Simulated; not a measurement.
C2H5NS: several calculations on one system

Part 1: Relaxation

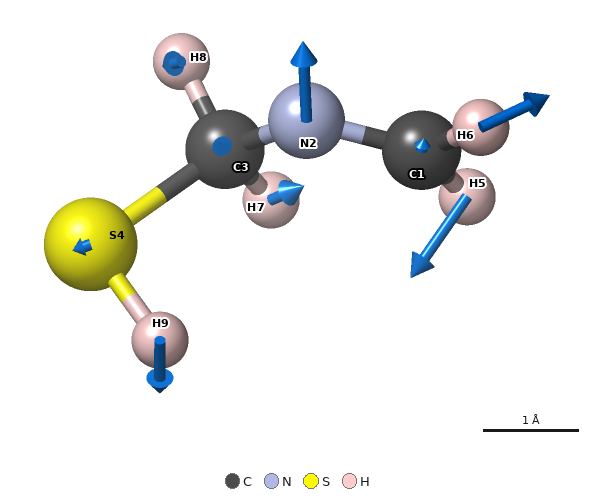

This is a relaxation of C$_{2}$H$_{5}$NS. The starting structure is drawn; blue arrows show the displacements, 10 times their true length. The two geometries are superimposed by the best rigid fit.

The picture is a ball-and-stick view, seen from a free direction.

The run was meant to prepare an end point of a later path (torsion) calculation, from a guessed geometry; whether the relaxed structure still is that end point isn't judged here.

All numbers below come from RKS PBE/6-31G*.

The input:
```yaml
crystal:
  periodic: [false, false, false]
  atoms:
    - { symbol: C, position_ang: [-0.25994, 1.48933, 0.04921] }
    - { symbol: "N", position_ang: [-0.37293, 0.43392, -0.61423] }
    - { symbol: C, position_ang: [0.48724, -0.6642, -0.36445] }
    - { symbol: S, position_ang: [-0.50704, -2.15161, 0.02287] }
    - { symbol: H, position_ang: [0.49728, 1.65204, 0.82571] }
    - { symbol: H, position_ang: [-0.93694, 2.30216, -0.16303] }
    - { symbol: H, position_ang: [1.21178, -0.50177, 0.44934] }
    - { symbol: H, position_ang: [1.00871, -0.92415, -1.28782] }
    - { symbol: H, position_ang: [-1.12816, -1.63571, 1.08241] }
basis:
  gaussian: { orbitals: "6-31G*" }
hamiltonian:
  xc: pbe
relax:
  f_tol: 0.015
  max_steps: 40
output:
  orbitals: {}
```

Run as
```bash
dft run input.yaml --threads 1 --pin off --max-ram 2048MiB --backend cpu --events-out ev --progress --plain --runs-dir out
```

Question: What happened in the run?

Answer: After 5 accepted moves (6 points after the start) the energy has fallen by 0.093 eV. The largest force component goes from 1.5 to 0.014 eV/Å. The line search rejected the trial step at point 2 of the run, counted from 0. The largest move after the best rigid fit is that of H5, 0.11 Å. By element the largest moves are H 0.11 Å, N 0.09 Å, C 0.02 Å, S 0.02 Å. Among the contacts that change: N2–C3 1.417 → 1.452 Å, S4–H9 1.332 → 1.360 Å, C1–N2 1.252 → 1.279 Å, C1–H6 1.079 → 1.100 Å. Bond angles that change, for instance: C1–N2–C3 120.3° → 116.1°.

Part 2: Relaxation

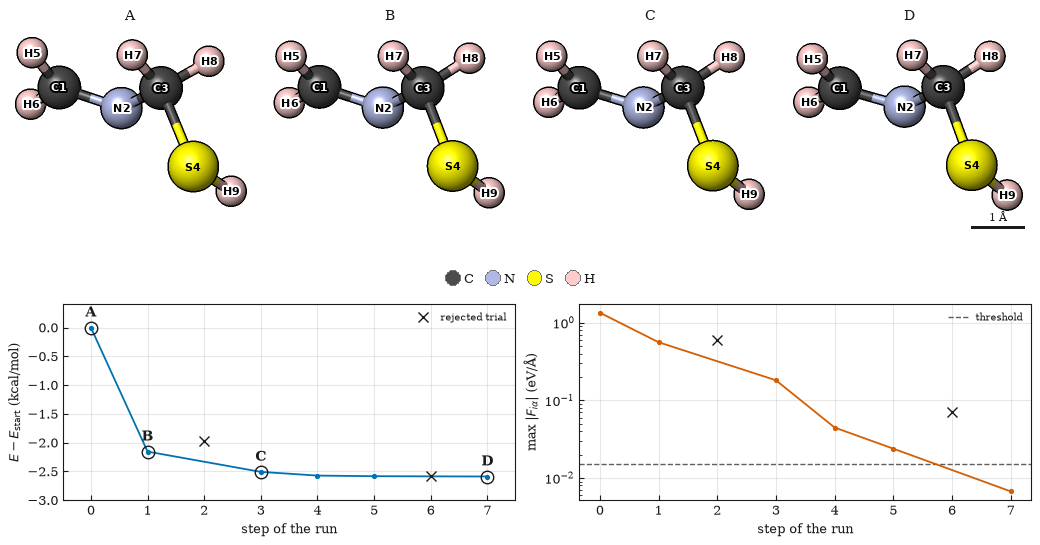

Frames of a relaxation of C$_{2}$H$_{5}$NS, marked on the history of the run. The picture is a ball-and-stick view, seen from a free direction.

The run was meant to prepare an end point of a later path (torsion) calculation, from a guessed geometry; whether the relaxed structure still is that end point isn't judged here.

These are results of RKS PBE/6-31G*, not measurements.

Input file:
```yaml
crystal:
  periodic: [false, false, false]
  atoms:
    - { symbol: C, position_ang: [-0.25994, 1.48933, 0.04921] }
    - { symbol: "N", position_ang: [-0.37293, 0.43392, -0.61423] }
    - { symbol: C, position_ang: [0.48724, -0.6642, -0.36445] }
    - { symbol: S, position_ang: [-0.50704, -2.15161, 0.02287] }
    - { symbol: H, position_ang: [0.49728, 1.65204, 0.82571] }
    - { symbol: H, position_ang: [-0.93694, 2.30216, -0.16303] }
    - { symbol: H, position_ang: [1.21178, -0.50177, 0.44934] }
    - { symbol: H, position_ang: [1.00871, -0.92415, -1.28782] }
    - { symbol: H, position_ang: [-1.15257, -2.19849, -1.14146] }
basis:
  gaussian: { orbitals: "6-31G*" }
hamiltonian:
  xc: pbe
relax:
  f_tol: 0.015
  max_steps: 40
```

Launched with:
```bash
dft run input.yaml --threads 1 --pin off --max-ram 2048MiB --backend cpu --events-out ev --progress --plain --runs-dir out
```

Describe the path.

Answer. The atom that moves furthest after the best rigid fit is H5 (0.15 Å). Largest moves by element: H 0.15 Å, N 0.11 Å, S 0.06 Å, C 0.05 Å. Some distances before and after: N2–C3 1.417 → 1.451 Å, S4–H9 1.332 → 1.361 Å, C1–N2 1.252 → 1.278 Å, C1–H6 1.079 → 1.100 Å. Bond angles that change, for instance: S4–C3–H8 104.2° → 109.0°, S4–C3–H7 108.7° → 104.8°, C1–N2–C3 120.3° → 116.8°. Over 5 accepted moves (7 points after the start) the energy falls by 2.59 kcal/mol. The largest force component goes from 1.3 to 0.0067 eV/Å. The line search rejected the trial steps at points 2, 6 of the run, counted from 0. The run took 16 s on 1 thread of Intel(R) Xeon(R) Platinum 8488C (Sapphire Rapids), on a shared host, peak memory 0.16 GiB. From step 0 to 1: H5 moves most (0.09 Å), energy −2.15 kcal/mol. From step 1 to 3: H9 moves most (0.03 Å), energy −0.35 kcal/mol. From step 3 to 7: H5 moves most (0.06 Å), energy −0.08 kcal/mol.

```csv
step,"E − E(0), kcal/mol","largest force component, eV/Å",note
0,0.00,1.3451,
1,-2.15,0.5602,
2,-1.97,0.6010,rejected
3,-2.51,0.1813,
4,-2.57,0.0446,
5,-2.58,0.0238,
6,-2.58,0.0698,rejected
7,-2.59,0.0067,
```

Part 3: Path

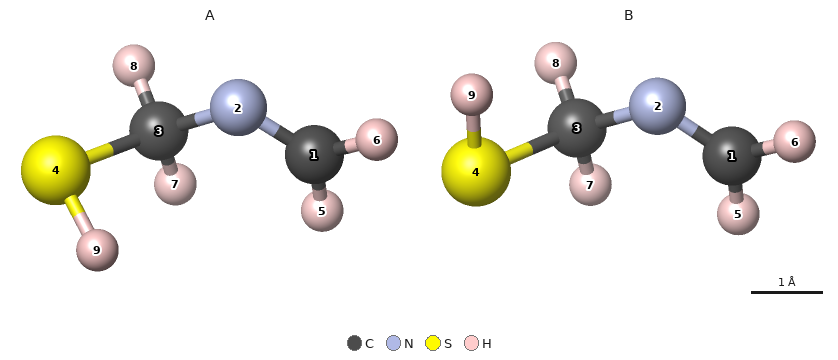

The two relaxed end points of a path for C$_{2}$H$_{5}$NS. Style: ball-and-stick. Shown from a free direction.

The calculation used RKS PBE/6-31G* in the program.

The input:
```yaml
crystal:
  periodic: [false, false, false]
  atoms:
    - { symbol: C, position_ang: [-0.263717, 1.496462, 0.036513] }
    - { symbol: "N", position_ang: [-0.391051, 0.459865, -0.701985] }
    - { symbol: C, position_ang: [0.467904, -0.664875, -0.378604] }
    - { symbol: S, position_ang: [-0.511418, -2.171572, 0.023286] }
    - { symbol: H, position_ang: [0.451446, 1.576228, 0.884154] }
    - { symbol: H, position_ang: [-0.8932, 2.37498, -0.167422] }
    - { symbol: H, position_ang: [1.190972, -0.458997, 0.439574] }
    - { symbol: H, position_ang: [1.032529, -0.94992, -1.28301] }
    - { symbol: H, position_ang: [-1.083465, -1.66216, 1.147505] }
basis:
  gaussian: { orbitals: "6-31G*" }
hamiltonian:
  xc: pbe
neb:
  order_check: false
  images: 7
  f_tol: 0.03
  max_iterations: 60
  initial_path: idpp
  final_atoms:
    - { symbol: C, position_ang: [-0.21041181, 1.57667234, 0.05530254] }
    - { symbol: "N", position_ang: [-0.51131546, 0.42984727, -0.42216407] }
    - { symbol: C, position_ang: [0.44329476, -0.64120185, -0.20415266] }
    - { symbol: S, position_ang: [-0.27555477, -1.97251535, 0.8504776] }
    - { symbol: H, position_ang: [0.72229065, 1.79095194, 0.61919159] }
    - { symbol: H, position_ang: [-0.90870425, 2.41372232, -0.08999698] }
    - { symbol: H, position_ang: [1.36982794, -0.3297686, 0.32533318] }
    - { symbol: H, position_ang: [0.72126806, -1.06804795, -1.18216959] }
    - { symbol: H, position_ang: [-1.35069512, -2.19964911, 0.04818938] }
```

Command:
```bash
dft run input.yaml --threads 1 --pin off --max-ram 2048MiB --backend cpu --events-out ev --progress --plain --runs-dir out
```

> What barrier does the band find between them, and by what path?

The highest point, image 3, lies 0.074 eV above the start and 0.087 eV above the end; the end is at −0.013 eV relative to the start. The motion is a rotation about the C3–S4 bond by about 120°. No bond forms or breaks between the ends. Bond angles that change up to the highest image, for instance: S4–C3–H8 103.9° → 106.4°. The band converged in 7 iterations. The largest component of the band force went from 0.89 to 0.026 eV/Å. The climbing image converged on the top of the path. Its vibrational analysis gives one imaginary mode (256i cm⁻¹), as a transition state must have.

Energies of the converged images:

```csv
image,path (Å),E (eV)
0,0.00,0.000
1,0.31,0.017
2,0.62,0.053
3,0.93,0.074
4,1.17,0.062
5,1.40,0.034
6,1.63,0.008
7,1.86,-0.008
8,2.09,-0.013
```

The geometry at the top of the path:

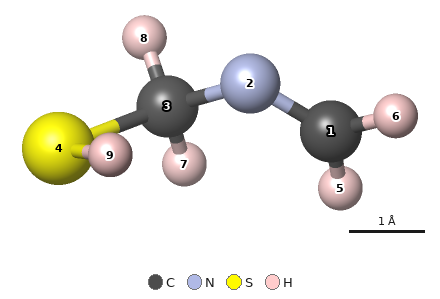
